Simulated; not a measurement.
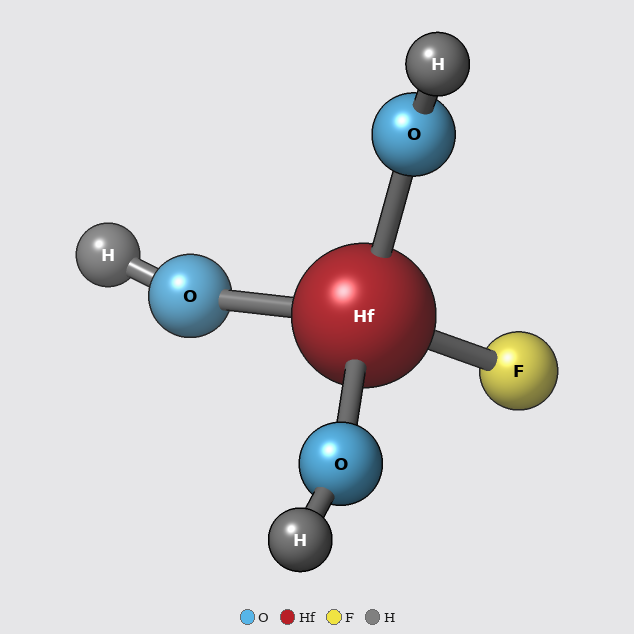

Starting geometry of the run.

Input file:

```yaml
crystal:
  periodic: [false, false, false]
  atoms:
    - {symbol: O, position_ang: [-1.097425, 1.332870, 0.637697]}
    - {symbol: Hf, position_ang: [0.077494, 0.153352, -0.325132]}
    - {symbol: O, position_ang: [1.724267, -0.092027, 0.637525]}
    - {symbol: O, position_ang: [-0.777735, -1.539881, -0.641920]}
    - {symbol: F, position_ang: [0.482590, 0.955739, -2.025412]}
    - {symbol: H, position_ang: [-1.435557, 1.926445, 1.299056]}
    - {symbol: H, position_ang: [2.457479, -0.506113, 1.079107]}
    - {symbol: H, position_ang: [-1.431114, -2.230385, -0.660922]}
basis:
  gaussian: {orbitals: def2-SVP}
hamiltonian: {xc: {name: PBE}}
md: {timestep: 0.5 fs, n_steps: 50, ensemble: nvt_nose_hoover, temperature: 500, initial_velocities: maxwell_boltzmann, seed: 226}
```

Command:

```sh
dft run in.yaml --threads 4 --pin off --events-out ev --progress --plain --max-ram 10444MiB
```

Result (its end):

```
mean field -10205.66245735 eV, -375.0511776613 hartree, gradient 7.8e-6 eV, S^2 0.000000; 1 other end points of the search recorded, 0 dependent functions left out
the calculation of the forces begins
reference -10205.66253346 eV, -375.0511804580 hartree; 24, 24 occupied and 79, 79 virtual orbitals, 1065 factors
md step    50: t =    25.00 fs  T =   235.6 K  F+E_penalty+E_count = -10205.66245735 eV  E_kin = 0.182712 eV  conserved = -10205.48247263 eV  (48 SCF iters)
Total energy: -10205.66253346 eV, -375.0511804580 hartree
Atom 0 at    -1.125330     1.357705     0.683102 Å, force     0.156836    -0.143003    -0.431203 eV/Å
Atom 1 at     0.066114     0.148552    -0.320699 Å, force     0.497680    -0.045255     0.000894 eV/Å
Atom 2 at     1.841121    -0.106149     0.497528 Å, force    -0.855297    -0.062073    -0.288458 eV/Å
Atom 3 at    -0.823976    -1.622404    -0.571688 Å, force     1.506078     1.264446     1.106164 eV/Å
Atom 4 at     0.582037     1.008325    -1.988997 Å, force    -0.434597    -0.264184     0.256936 eV/Å
Atom 5 at    -1.795000     2.045344     0.524951 Å, force     0.124979    -0.115314     0.169653 eV/Å
Atom 6 at     2.293575     0.022580     1.334626 Å, force     0.277402     0.047750     0.390390 eV/Å
Atom 7 at    -1.444834    -1.879349    -1.226992 Å, force    -1.273080    -0.682367    -1.204376 eV/Å
Dipole moment:    -0.379022     0.136925     0.189908 e Å
```

Self-consistency was reached.

The calculation behind this (8 atoms in its input) took 44 s of wall time on 4 threads of Arm Neoverse V2. The host was shared, and the program was a development build.
